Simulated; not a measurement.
## A series of single points on SnO

System: SnO (slab, 4 atoms in the cell).
Method: DFT PBE+D3(BJ), scalar-relativistic, plane waves, PAW, PAW set soft_1, no spin polarisation.

The 7 runs differ only in the geometry, by a strain of the cell at fixed fractional positions. Against run 4, the strain is εxx = η and εyy = η.

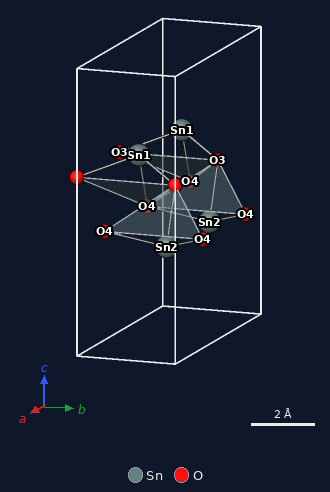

Figure 1. The structure of run 4 (polyhedral view of the 2 × 1 repeat of the cell, with the vacuum cut short, seen slightly off an axis; polyhedra are completed across the faces of the cell; atoms are numbered from 1 in the order of the input).

### Input of run 4
```yaml
crystal:
  lattice:
    - [3.936, 0.0, 0.0]
    - [0.0, 3.3768694297, 0.0]
    - [0.0, 0.0, 30.0]
  atoms:
    - { symbol: Sn, position: [0.1287884791, 0.25, 0.5413166667] }
    - { symbol: Sn, position: [0.6287884791, 0.75, 0.4586833333] }
    - { symbol: O, position: [0.4312115209, 0.75, 0.5206580455] }
    - { symbol: O, position: [-0.0687884791, 0.25, 0.4793419545] }
  periodic: [true, true, false]
basis:
  ecutwfc: 420
kpoints:
  mp_grid: { grid: [6, 8, 1] }
hamiltonian:
  xc: pbe
  pseudopotentials: { kind: paw, paw: { folder: soft_1 } }
  dispersion: d3bj
scf:
  occupations: { method: gaussian, width: 0.02 }
output:
  forces: true
  stress: true
  eigenvalues: true
```

Command:
```bash
dft run input.yaml --threads 1 --pin off --max-ram 3072MiB --backend cpu --events-out ev --progress --plain --runs-dir out
```

Lattice vectors (Å) and fractional positions of run 4:
```
   3.936000    0.000000    0.000000
   0.000000    3.376869    0.000000
   0.000000    0.000000   30.000000
Sn  0.128788  0.250000  0.541317
Sn  0.628788  0.750000  0.458683
O   0.431212  0.750000  0.520658
O  -0.068788  0.250000  0.479342
```

Run 3 differs from it as follows:
```diff
-    - [3.936, 0.0, 0.0]
-    - [0.0, 3.3768694297, 0.0]
+    - [3.831, 0.0, 0.0]
+    - [0.0, 3.2867852605, 0.0]
```

### Results, with one run withheld

```tsv
run	strain parameter η (%)	free energy per atom, from the lowest run given (meV)	gap on the mesh (eV)
1	−8.0030	294.11	2.50
2	−5.3354	148.06	2.56
3	−2.6677	?	?
4	0.0000	12.33	2.63
5	2.6677	0.00	2.66
6	5.3354	13.49	2.67
7	8.0030	45.75	2.68
```

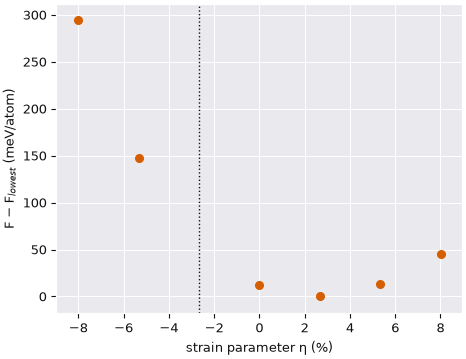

Figure 2. Free energy per atom of the runs given; the dotted line marks run 3.

Estimate the energy of run 3 from the others.

A cubic polynomial in the coordinate, fitted to the 6 runs given, misses them by at most 0.96 meV per atom. With x = η − 0.4446, it reads F = 7.2797 − 8.1339 x + 2.3604 x² − 0.081748 x³ (meV per atom). At run 3 it gives 57.92 meV per atom, and the run itself gives 58.35. The fit has its minimum at η = 2.3577 %. The gap on the mesh goes, without turning, from 2.50 eV in run 1 to 2.68 eV in run 7; run 3 has 2.60 eV. These are gaps of this functional on this mesh, which can miss the band edges; they aren't the measured gap.

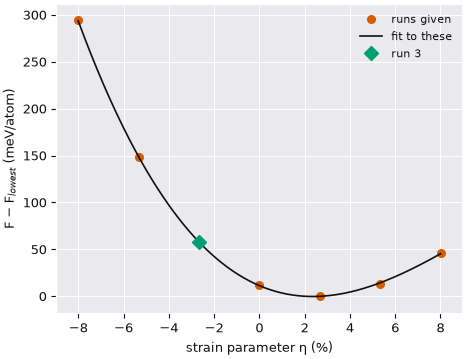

Figure 3. The fit and the withheld run.

### Output, shortened to warnings, some set-up lines, iterations and results (run 3)
```
Basis set: ecut = 420 eV, 7439 PW (Γ), exchange–correlation on 54×48×432 points (8 copies of the dense FFT grid, shifted against one another)
Symmetry: 4 space group operations
k-points: 20 of 48 (time reversal used)
Initial density: superposition of atomic densities (neutral atoms: chi_scale 0, normalization atom)
[...]
SCF iter   1: F=—  HF=-13187.314283 eV  |F-HF|=—  |Δ(HF+E_count)|=         —  Δρ=6.08e-2  dr2=1.51e1  ethr=3.10e-3  ⟨swp⟩=10.8  Hψ=3243  notcnv=0
SCF iter   2: F=—  HF=-13184.921265 eV  |F-HF|=—  |Δ(HF+E_count)|=    2.39e0  Δρ=4.78e-2  dr2=7.11e0  ethr=3.10e-3  ⟨swp⟩=5.3  Hψ=1584  notcnv=0
SCF iter   3: F=—  HF=-13183.474214 eV  |F-HF|=—  |Δ(HF+E_count)|=    1.45e0  Δρ=8.88e-3  dr2=2.59e-1  ethr=3.10e-3  ⟨swp⟩=4.8  Hψ=1523  notcnv=0
SCF iter   4: F=—  HF=-13183.442289 eV  |F-HF|=—  |Δ(HF+E_count)|=   3.19e-2  Δρ=3.07e-3  dr2=3.81e-2  ethr=6.48e-4  ⟨swp⟩=3.4  Hψ=985  notcnv=0
SCF iter   5: F=—  HF=-13183.437838 eV  |F-HF|=—  |Δ(HF+E_count)|=   4.45e-3  Δρ=7.53e-4  dr2=3.08e-3  ethr=9.52e-5  ⟨swp⟩=4.2  Hψ=1198  notcnv=0
SCF iter   6: F=—  HF=-13183.437189 eV  |F-HF|=—  |Δ(HF+E_count)|=   6.49e-4  Δρ=2.12e-4  dr2=2.43e-4  ethr=7.71e-6  ⟨swp⟩=3.2  Hψ=1013  notcnv=0
SCF iter   7: F=—  HF=-13183.437176 eV  |F-HF|=—  |Δ(HF+E_count)|=   1.37e-5  Δρ=6.61e-5  dr2=2.84e-5  ethr=6.08e-7  ⟨swp⟩=3.0  Hψ=946  notcnv=0
SCF iter   8: F=—  HF=-13183.437185 eV  |F-HF|=—  |Δ(HF+E_count)|=   9.01e-6  Δρ=5.48e-6  dr2=1.04e-7  ethr=7.11e-8  ⟨swp⟩=3.4  Hψ=947  notcnv=0
SCF iter   9: F=-13183.437185 eV  HF=-13183.437185 eV  |F-HF|=1.15e-9  |Δ(HF+E_count)|=   1.03e-7  Δρ=1.40e-6  dr2=5.89e-9  ethr=2.50e-10  ⟨swp⟩=11.9  Hψ=3338  notcnv=0
SCF 1 converged in 9 iterations: F = -13183.437185 eV  dr2 = 5.89e-9
SCF converged after 9 iterations
Free energy (F): -13183.437185 eV
Harris-Foulkes:  -13183.437185 eV  (|F-HF|=1.15e-9)
Internal energy: -13183.437185 eV  (E = F + TS)
E sigma→0 (E₀):  -13183.437185 eV
Fermi energy:    -4.185167 eV
--- Per-component energies (eV) ---
  E_band       = -757.859923
  E_kinetic    = 677.876059
  E_local      = -73275.561163  (includes V_loc(G=0)·N_el)
  E_nonlocal   = 396.829820
  E_hartree    = 36260.361592
  E_xc         = -395.867476
  E_vxc        = -344.208525  (∫ρ·V_xc dr)
  E_paw        = -9064.661801  (= ΣΔE_a)
  E_vpaw       = -733.524420  (= ΣTr[D̂ρ^β])
  E_aug_tail   = 0.002175  (compensation charges beyond the density's cutoff)
  E_ewald      = 32218.213203
  E_disp       = -0.629593  (pairwise vdW)
  E_smearing   = -0.000000  (= −TS)
  E_closure    = -0.000000  (closes the sum)
  Σ components = -13183.437185   (vs F -13183.437185, Δ=0.00e0)
--- Forces (eV/Å), atoms counted from 1 ---
  atom   1  Sn    -0.25841375     0.00000000     2.68205861
  atom   2  Sn    -0.25841375     0.00000000    -2.68205861
  atom   3  O      0.25841314     0.00000000     0.84650549
  atom   4  O      0.25841314     0.00000000    -0.84650549
  max |Σ_I F_I| component: 1.21e-6 eV/Å
--- 2D stress c σ (N/m, compression-positive) ---
        5.634319       0.000000       0.000000
        0.000000       6.620380       0.000000
        0.000000       0.000000       0.000000
  P = ½ c Tr σ = 6.1273 N/m
  ° read free of the cell's end (the report's vacuum.weakly_bound_levels)
```

Cost: 7 timed runs behind this (PBE+D3(BJ) single point; inputs of 4 atoms) took 15 to 22 s of wall time each (median 18 s), on one thread of Arm Neoverse V2. The hosts were shared, so the times are rough. The program was a development build.
